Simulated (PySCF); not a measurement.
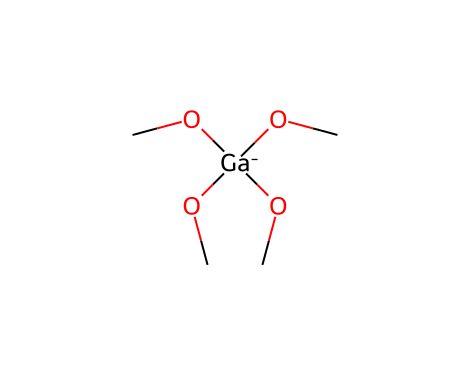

Skeletal drawing of a molecule. Charge −1, singlet.

> Transcribe the drawing into SMILES.

C[O][Ga-]([O]C)([O]C)[O]C

> What is the molecular formula?

C4H12GaO4, charge -1.

The parts below concern this one geometry. Atoms keep their numbers from picture to picture. Computed geometry: GFN2-xTB optimisation. No frequency run is at hand to confirm it as a minimum.

**Quadrupole coupling**

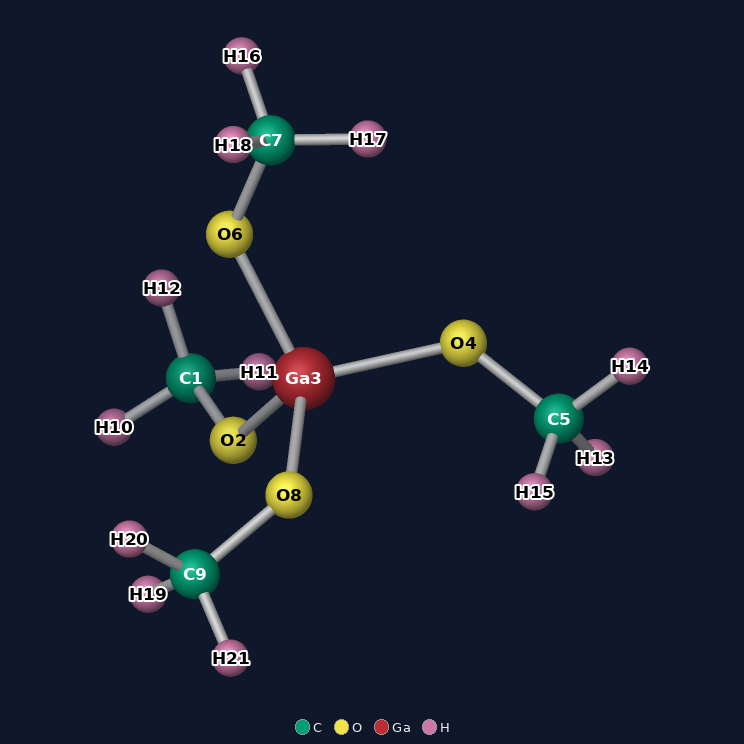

No frequency run is at hand to confirm it as a minimum. Electric field gradients from the ground-state density, PBE0/pcSseg-1 (PySCF 2.14.0), non-relativistic apart from any core potentials.

Give the largest field-gradient component, the quadrupole coupling constant and the asymmetry for 17O at O2 (Q = −25.6 mb), 69Ga at Ga3 (Q = 171 mb), 17O at O4 (Q = −25.6 mb), 17O at O6 (Q = −25.6 mb), 17O at O8 (Q = −25.6 mb), 2H at H10 (Q = 2.86 mb), 2H at H11 (Q = 2.86 mb).

| atom | V_zz (a.u.) | e²qQ/h (MHz) | η |
| --- | --- | --- | --- |
| O2 | 1.925 | −11.58 | 0.35 |
| Ga3 | 0.268 | 10.79 | 0.12 |
| O4 | 1.928 | −11.60 | 0.34 |
| O6 | 1.920 | −11.55 | 0.36 |
| O8 | 1.927 | −11.59 | 0.35 |
| H10 | 0.292 | 0.197 | 0.04 |
| H11 | 0.294 | 0.198 | 0.04 |

**NMR shielding**

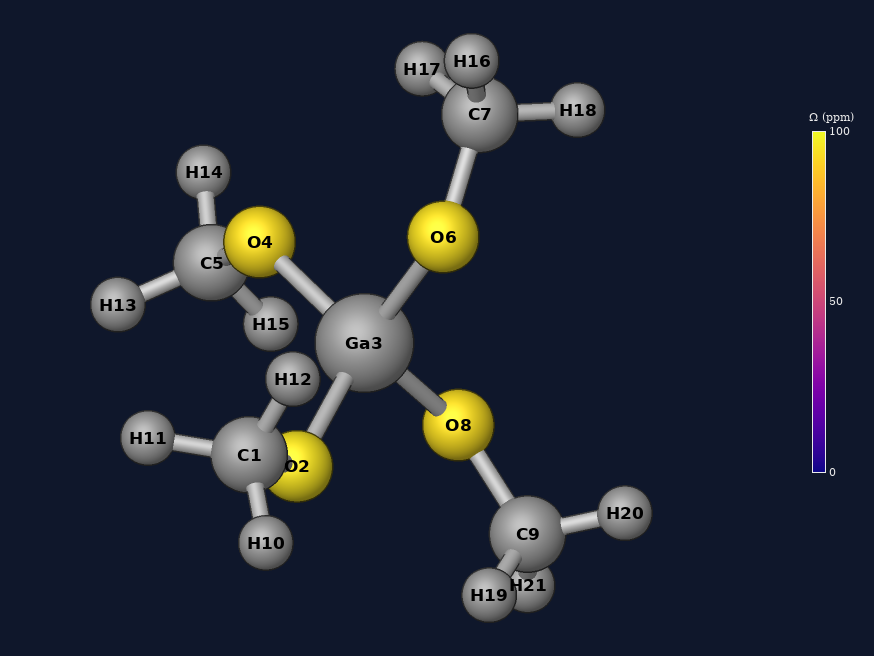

The O atoms are coloured by the span of their shielding tensor. No frequency run is at hand to confirm it as a minimum. Properties computed with GIAO PBE0/pcSseg-1 NMR shielding, non-relativistic, gas phase (PySCF 2.14.0). Principal shieldings σ11 ≤ σ22 ≤ σ33, span Ω = σ33 − σ11, skew κ = 3(σiso − σ22)/Ω.

Give the shielding tensors of the O atoms.

```
atom    σ11    σ22    σ33   σiso     Ω      κ
  O2  293.7  363.9  388.8  348.8  95.2  −0.48
  O4  296.2  362.6  389.6  349.5  93.5  −0.42
  O6  293.0  364.6  387.4  348.4  94.4  −0.52
  O8  293.9  366.0  387.4  349.1  93.4  −0.54
```

Shieldings and span in ppm.

**Charges**

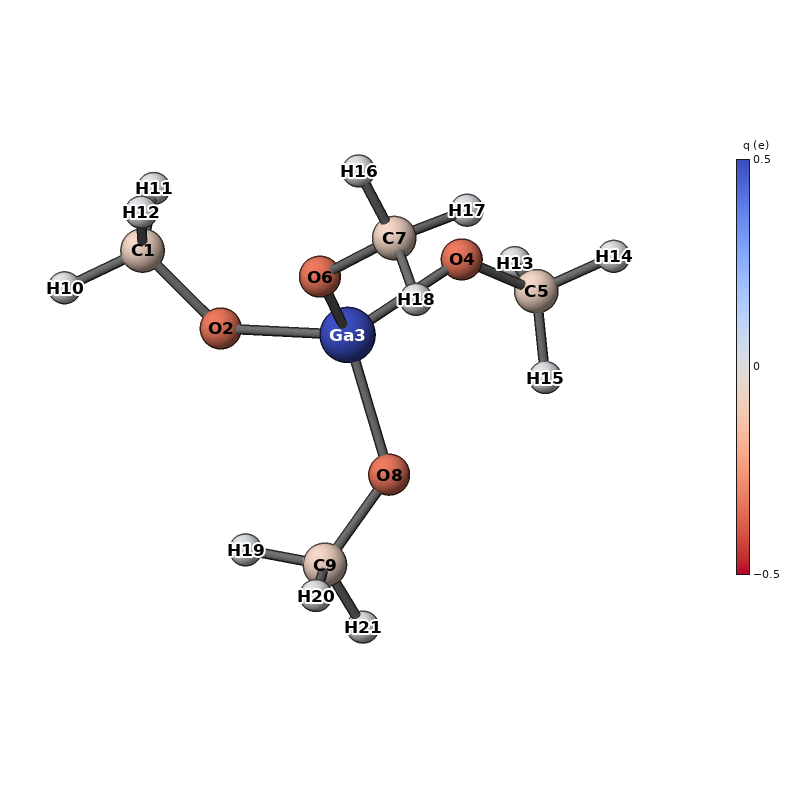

Atoms are coloured by their Hirshfeld charges. No frequency run is at hand to confirm it as a minimum. Method: PBE0/pcSseg-1, gas phase (PySCF 2.14.0).

List the Hirshfeld charges.

| atom | value (e) |
| --- | --- |
| C1 | −0.07 |
| O2 | −0.33 |
| Ga3 | 0.49 |
| O4 | −0.33 |
| C5 | −0.07 |
| O6 | −0.33 |
| C7 | −0.07 |
| O8 | −0.33 |
| C9 | −0.07 |
| H10 | 0.01 |
| H11 | 0.01 |
| H12 | 0.01 |
| H13 | 0.01 |
| H14 | 0.01 |
| H15 | 0.01 |
| H16 | 0.01 |
| H17 | 0.01 |
| H18 | 0.01 |
| H19 | 0.01 |
| H20 | 0.01 |
| H21 | 0.01 |

The geometry is semi-empirical. Around Ga such bond lengths and angles can be off by a tenth of an ångström or more and by several degrees, and values that hang on the shape move with them.

The PBE0/pcSseg-1 NMR shielding run behind this (21 atoms in its input) needed 1.7 min of wall time on one thread (processor not recorded).
